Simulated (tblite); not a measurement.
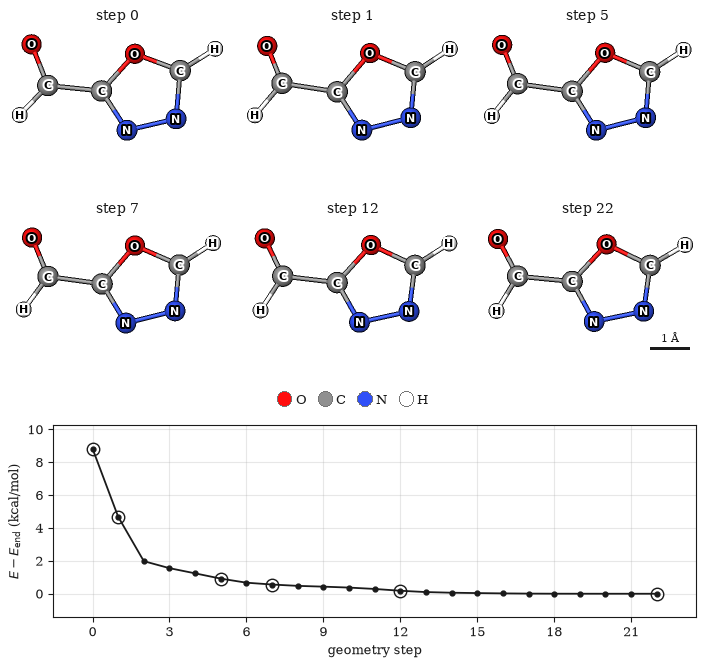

Frames of a relaxation of C3H2N2O2, marked on the history of the run. The picture is a ball-and-stick view, seen at a tilt.

Computed with tblite, GFN2-xTB geometry optimisation, gas phase. 

Q: Describe the path.

A: Over 22 geometry steps the energy falls by 8.84 kcal/mol. The atom that moves furthest after the best rigid fit is an H atom (0.20 Å). By element the largest moves are H 0.20 Å, O 0.10 Å, N 0.10 Å, C 0.07 Å. Some distances before and after: C–O 1.269 → 1.198 Å, C–N 1.356 → 1.297 Å, C–N 1.342 → 1.304 Å, C–C 1.443 → 1.466 Å. Among the angles between lasting bonds that change: C–C–H 124.3° → 111.4°, O–C–H 116.5° → 123.7°, O–C–C 119.2° → 124.9°. From step 0 to 1: a C atom moves most (0.07 Å), energy −4.15 kcal/mol. From step 1 to 5: an H atom moves most (0.06 Å), energy −3.76 kcal/mol. From step 5 to 7: an H atom moves most (0.05 Å), energy −0.36 kcal/mol. From step 7 to 12: an O atom moves most (0.06 Å), energy −0.38 kcal/mol. From step 12 to 22: O and H atoms move most (0.05 Å), energy −0.18 kcal/mol.

The GFN2-xTB geometry optimisation behind this (9 atoms in its input) took 0.06 s on one thread of Arm Neoverse V2, with a peak memory of 0.18 GiB. The host was shared with other jobs, which can slow a run.
